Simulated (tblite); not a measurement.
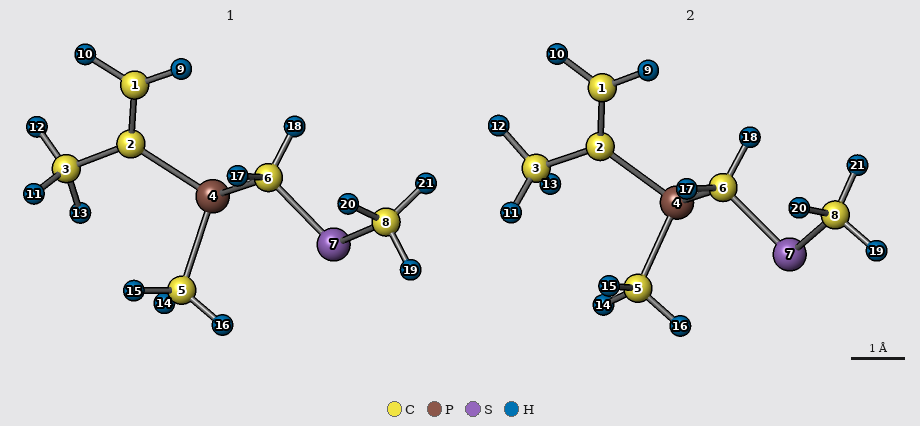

Two geometries of C6H13PS, drawn at one scale. One is the start of a relaxation, the other its converged end. Style: ball-and-stick. Shown at a tilt.

These are results of tblite 0.8.0, GFN2-xTB geometry optimisation, gas phase, not measurements. 

### Which of the two is the end point?

Structure 2 is the relaxed one. Over 84 geometry steps the energy falls by 20.2 kcal/mol. H13 moves most after the best rigid fit: 0.70 Å. Largest moves by element: H 0.70 Å, C 0.26 Å, P 0.22 Å, S 0.20 Å. Near-neighbour distances that change, for instance: P4–C5 1.896 → 1.851 Å, C5–H15 1.127 → 1.090 Å, C3–H11 1.123 → 1.090 Å, C1–H10 1.112 → 1.079 Å. Bond angles that change, for instance: C2–P4–C6 110.9° → 99.2°, C5–P4–C6 108.7° → 97.4°, C6–S7–C8 108.1° → 98.3°. Groups turn about C2–C3 by about 30°.

Run time: the GFN2-xTB geometry optimisation behind this (21 atoms in its input) took 0.75 s on one thread of Arm Neoverse V1, with a peak memory of 0.17 GiB. The host was shared with other jobs, which can slow a run.
